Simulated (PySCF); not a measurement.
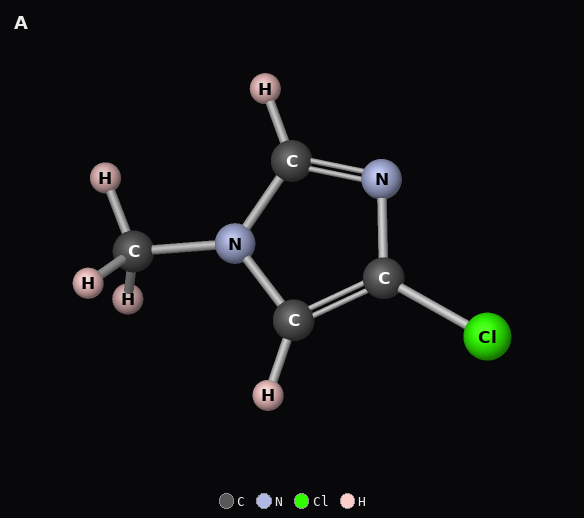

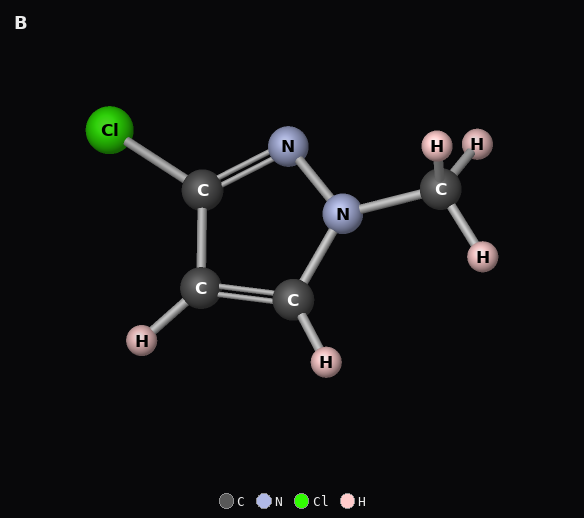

2 stationary structures of one formula. Geometries: GFN2-xTB. Electronic energies: PBE0/pcSseg-1 (PySCF 2.14.0), without zero-point energy. No frequency run is at hand to confirm each as a minimum.

**How are they related?**

They are constitutional isomers of C4H5ClN2: A `Cn1cnc(Cl)c1`, B `Cn1ccc(Cl)n1`.

**Which is lowest in energy, and by how much?**

A is lowest; B lies 9.7 kcal/mol above it.

Cost: of two timed runs behind this (PBE0/pcSseg-1 NMR shielding), the shorter took 17 s of wall time and the longer 20 s, on one thread of Arm Neoverse V1 or Arm Neoverse V2. Shared hosts.
